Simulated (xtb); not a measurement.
**Run report: C5H9Al, frequency calculation (part 2 of 2)**

C5H9Al, SMILES [AlH2][CH]1C=CCC1; GFN2-xTB (xtb 6.7.1). The geometry was optimised with GFN2-xTB. The settings are looser than a standard set-up, so the numbers are not reference values.

Geometry of the input (Å):
```
Al -0.4252  -1.7509  0.3833
C  0.7623  -0.1960  0.9320
C  1.4247  0.0148  -0.3810
C  0.5843  0.5614  -1.2623
C  -0.7448  0.7856  -0.6205
C  -0.4078  0.8114  0.8648
H  -0.0962  -2.5525  -0.9029
H  -1.7191  -2.0320  1.1991
H  1.4181  -0.0397  1.7891
H  2.4510  -0.2514  -0.5744
H  0.7825  0.7967  -2.2931
H  -1.3779  -0.1266  -0.8106
H  -1.2993  1.6492  -0.9829
H  -0.0877  1.8103  1.1723
H  -1.2651  0.5197  1.4870
```

### Output, continued
```
 ---------------------------------------------------------------------------
     #   Z sym  total        # sym  WBO       # sym  WBO       # sym  WBO
 ---------------------------------------------------------------------------
     1  13 Al   3.142 --     7 H    0.885     8 H    0.880     2 C    0.834
                             3 C    0.109     4 C    0.100
     2   6 C    3.933 --     3 C    1.051     6 C    0.963     9 H    0.939
                             1 Al   0.834
     3   6 C    3.988 --     4 C    1.802     2 C    1.051    10 H    0.963
                             1 Al   0.109
     4   6 C    3.984 --     3 C    1.802     5 C    1.036    11 H    0.969
                             1 Al   0.100
     5   6 C    3.993 --     4 C    1.036     6 C    1.012    13 H    0.968
                            12 H    0.871
     6   6 C    3.996 --     5 C    1.012    14 H    0.969     2 C    0.963
                            15 H    0.939
     7   1 H    0.972 --     1 Al   0.885
     8   1 H    0.969 --     1 Al   0.880
     9   1 H    0.998 --     2 C    0.939
    10   1 H    0.998 --     3 C    0.963
    11   1 H    0.999 --     4 C    0.969
    12   1 H    0.999 --     5 C    0.871
    13   1 H    0.998 --     5 C    0.968
    14   1 H    0.998 --     6 C    0.969
    15   1 H    0.998 --     6 C    0.939
 ---------------------------------------------------------------------------

Topologies differ in total number of bonds
Writing topology from bond orders to xtbtopo.mol

molecular dipole:
                 x           y           z       tot (Debye)
 q only:        0.119       0.393       0.115
   full:        0.096       0.539       0.062       1.400
molecular quadrupole (traceless):
                xx          xy          yy          xz          yz          zz
 q only:        0.688      -2.452      -1.415       1.274      -0.873       0.727
  q+dip:        1.669      -2.399      -2.858       1.262      -0.336       1.189
   full:        0.285      -3.536       0.005       3.077      -2.531      -0.290

           -------------------------------------------------
          |               Frequency Printout                |
           -------------------------------------------------
 projected vibrational frequencies (cm⁻¹)
eigval :       -0.00    -0.00    -0.00     0.00     0.00     0.00
eigval :      122.99   166.94   250.28   280.46   404.64   458.36
eigval :      507.85   563.13   647.17   729.65   751.57   756.23
eigval :      845.36   861.40   923.86   951.50   982.99  1032.20
eigval :     1046.37  1061.66  1100.71  1106.36  1154.81  1223.13
eigval :     1255.75  1284.82  1305.54  1422.45  1468.27  1621.99
eigval :     1737.83  1763.18  2540.12  2869.38  2943.89  2955.01
eigval :     2999.17  3092.35  3119.01
 reduced masses (amu)
   1: 15.69   2: 14.52   3: 19.19   4: 14.59   5: 10.73   6: 11.00   7: 16.14   8: 12.04
   9:  3.19  10:  7.04  11:  9.59  12:  4.26  13:  6.81  14:  7.29  15:  9.48  16:  5.66
  17:  7.93  18:  3.38  19:  5.66  20:  3.57  21:  6.58  22:  7.52  23:  5.31  24:  5.95
  25:  6.59  26:  5.21  27:  2.81  28:  2.33  29:  4.71  30:  4.89  31:  4.53  32:  6.30
  33:  6.10  34:  2.12  35:  2.04  36: 11.25  37:  1.68  38:  2.20  39:  1.65  40:  1.79
  41:  1.70  42:  1.81  43:  1.76  44:  1.83  45:  1.92
 IR intensities (km·mol⁻¹)
   1:  2.52   2:  2.91   3:  0.29   4:  0.90   5:  2.82   6:  0.96   7:  6.14   8:  4.99
   9:  4.63  10:  2.97  11:  9.99  12: 43.76  13: 46.12  14:104.18  15:  6.62  16: 47.93
  17: 33.68  18: 67.04  19:  7.91  20:  8.90  21: 85.97  22: 19.75  23:  2.67  24:  0.56
  25: 65.17  26: 13.05  27: 31.87  28: 18.47  29:  2.38  30:  7.84  31: 25.64  32:  1.54
  33: 22.57  34:  2.49  35:  2.65  36: 14.31  37:513.17  38:437.87  39:299.02  40: 63.46
  41: 32.30  42: 35.57  43: 34.41  44: 18.72  45: 28.87
 Raman intensities (Ä⁴*amu⁻¹)
   1:  0.00   2:  0.00   3:  0.00   4:  0.00   5:  0.00   6:  0.00   7:  0.00   8:  0.00
   9:  0.00  10:  0.00  11:  0.00  12:  0.00  13:  0.00  14:  0.00  15:  0.00  16:  0.00
  17:  0.00  18:  0.00  19:  0.00  20:  0.00  21:  0.00  22:  0.00  23:  0.00  24:  0.00
  25:  0.00  26:  0.00  27:  0.00  28:  0.00  29:  0.00  30:  0.00  31:  0.00  32:  0.00
  33:  0.00  34:  0.00  35:  0.00  36:  0.00  37:  0.00  38:  0.00  39:  0.00  40:  0.00
  41:  0.00  42:  0.00  43:  0.00  44:  0.00  45:  0.00
 output can be read by thermo (or use thermo option).
 writing <g98.out> molden fake output.
 recommended (thermochemical) frequency scaling factor: 1.0
           -------------------------------------------------
          |             Thermodynamic Functions             |
           -------------------------------------------------
Molecule has no symmetry elements
It seems to be the C1 point group

c1  symmetry found (for desy threshold:  0.10E+00) used in thermo

          ...................................................
          :                      SETUP                      :
          :.................................................:
          :  # frequencies                          39      :
          :  # imaginary freq.                       0      :
          :  linear?                             false      :
          :  only rotor calc.                    false      :
          :  symmetry                               c1      :
          :  rotational number                       1      :
          :  scaling factor                  1.0000000      :
          :  rotor cutoff                   50.0000000 cm⁻¹ :
          :  imag. cutoff                  -20.0000000 cm⁻¹ :
          :.................................................:

    mode    ω/cm⁻¹     T·S(HO)/kcal·mol⁻¹    T·S(FR)/kcal·mol⁻¹   T·S(vib)
   ------------------------------------------------------------------------
       1    122.99    -0.91022 ( 97.34%)    -0.78967 (  2.66%)    -0.90702
       2    166.94    -0.73633 ( 99.20%)    -0.69922 (  0.80%)    -0.73604
       3    250.28    -0.51538 ( 99.84%)    -0.57931 (  0.16%)    -0.51548
       4    280.46    -0.45643 ( 99.90%)    -0.54560 (  0.10%)    -0.45652
   ------------------------------------------------------------------------

   temp. (K)  partition function   enthalpy   heat capacity  entropy
                                   cal/mol     cal/K/mol   cal/K/mol   J/K/mol
 298.15  VIB   15.1                 2582.250     20.729     14.043
         ROT  0.153E+06              888.752      2.981     26.707
         INT  0.231E+07             3471.002     23.710     40.750
         TR   0.912E+27             1481.254      4.968     39.582
         TOT                        4952.2564    28.6784    80.3313   336.1062

       T/K    H(0)-H(T)+PV         H(T)/Eh          T*S/Eh         G(T)/Eh
   ------------------------------------------------------------------------
    298.15    0.789192E-02    0.122503E+00    0.381680E-01    0.843349E-01
   ------------------------------------------------------------------------

         :::::::::::::::::::::::::::::::::::::::::::::::::::::
         ::                  THERMODYNAMIC                  ::
         :::::::::::::::::::::::::::::::::::::::::::::::::::::
         :: total free energy         -16.239860801948 Eh   ::
         ::.................................................::
         :: total energy              -16.324195682846 Eh   ::
         :: zero point energy           0.114610958988 Eh   ::
         :: G(RRHO) w/o ZPVE           -0.030276078090 Eh   ::
         :: G(RRHO) contrib.            0.084334880898 Eh   ::
         :::::::::::::::::::::::::::::::::::::::::::::::::::::

           -------------------------------------------------
          | TOTAL ENERGY              -16.324195682846 Eh   |
          | TOTAL ENTHALPY            -16.201692800967 Eh   |
          | TOTAL FREE ENERGY         -16.239860801948 Eh   |
          | GRADIENT NORM               0.000034963350 Eh/α |
          | HOMO-LUMO GAP               3.875629772058 eV   |
           -------------------------------------------------

------------------------------------------------------------------------
------------------------------------------------------------------------
 total:
 *  cpu-time:     0 d,  0 h,  0 min,  1.261 sec
 * ratio c/w:     0.986 speedup
 SCF:
 *  cpu-time:     0 d,  0 h,  0 min,  0.024 sec
 * ratio c/w:     0.701 speedup
 analytical hessian:
 *  cpu-time:     0 d,  0 h,  0 min,  1.211 sec
 * ratio c/w:     0.999 speedup
```

### File vibspectrum
```
$vibrational spectrum
#  mode     symmetry     wave number   IR intensity    selection rules
#                         cm**(-1)      (km*mol⁻¹)        IR
     1                      -0.00         0.00000          -
     2                      -0.00         0.00000          -
     3                      -0.00         0.00000          -
     4                       0.00         0.00000          -
     5                       0.00         0.00000          -
     6                       0.00         0.00000          -
     7        a            122.99         6.13548         YES
     8        a            166.94         4.98570         YES
     9        a            250.28         4.62505         YES
    10        a            280.46         2.96586         YES
    11        a            404.64         9.99257         YES
    12        a            458.36        43.76261         YES
    13        a            507.85        46.11629         YES
    14        a            563.13       104.17718         YES
    15        a            647.17         6.61537         YES
    16        a            729.65        47.93352         YES
    17        a            751.57        33.68295         YES
    18        a            756.23        67.03801         YES
    19        a            845.36         7.91384         YES
    20        a            861.40         8.90093         YES
    21        a            923.86        85.96861         YES
    22        a            951.50        19.74839         YES
    23        a            982.99         2.67185         YES
    24        a           1032.20         0.55593         YES
    25        a           1046.37        65.17221         YES
    26        a           1061.66        13.05056         YES
    27        a           1100.71        31.87251         YES
    28        a           1106.36        18.46756         YES
    29        a           1154.81         2.38370         YES
    30        a           1223.13         7.83690         YES
    31        a           1255.75        25.63523         YES
    32        a           1284.82         1.53716         YES
    33        a           1305.54        22.57003         YES
    34        a           1422.45         2.49318         YES
    35        a           1468.27         2.64647         YES
    36        a           1621.99        14.30748         YES
    37        a           1737.83       513.17240         YES
    38        a           1763.18       437.87149         YES
    39        a           2540.12       299.02251         YES
    40        a           2869.38        63.46453         YES
    41        a           2943.89        32.29942         YES
    42        a           2955.01        35.57066         YES
    43        a           2999.17        34.41421         YES
    44        a           3092.35        18.71888         YES
    45        a           3119.01        28.86659         YES
$end
```

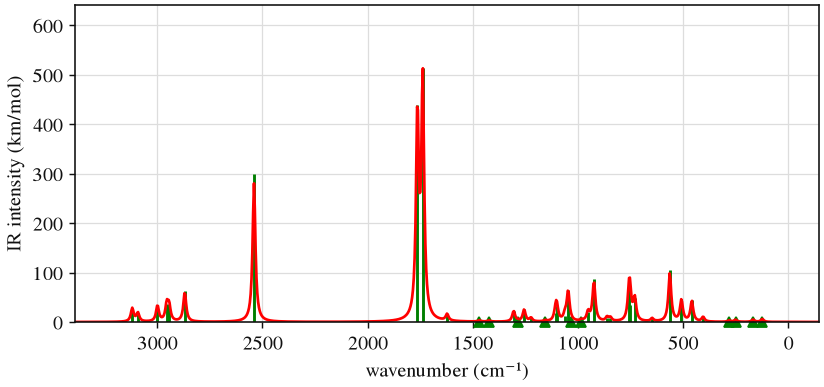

Figure 1. Harmonic infrared spectrum, unscaled: sticks (degenerate modes added up, dark ones marked on the axis) with a Lorentzian envelope of 16 cm⁻¹ full width, scaled to the tallest stick. 39 modes from 123 to 3119 cm⁻¹, none imaginary. The strongest line is at 1738 cm⁻¹ (513 km/mol).

### Results in brief

| quantity | value |
| --- | --- |
| outcome | converged |
| electrons treated | 32 |
| total energy | −16.324196 hartree |
| dispersion energy | −0.010862 hartree |
| basis functions | 39 |
| HOMO | −9.74 eV |
| LUMO | −5.86 eV |
| zero-point energy | 0.114611 hartree |
| dipole moment | 1.40 D |
| wavenumbers, lowest and highest | 123 and 3119 cm⁻¹ |
| wall time | 1.4 s |
| peak memory | 0.072 GiB |

### Notes

Settings noted for this run: method = gfn2-xtb; task = frequencies; x = {"hess_scc_accuracy": 100}; geo = {"prev": "A"}. These settings are looser than, or depart from, a standard set-up, so the numbers are not reference values for this system.

Hardware used: one thread of Intel Xeon at 2.5 GHz (Skylake/Cascade Lake). The host was shared with other jobs.
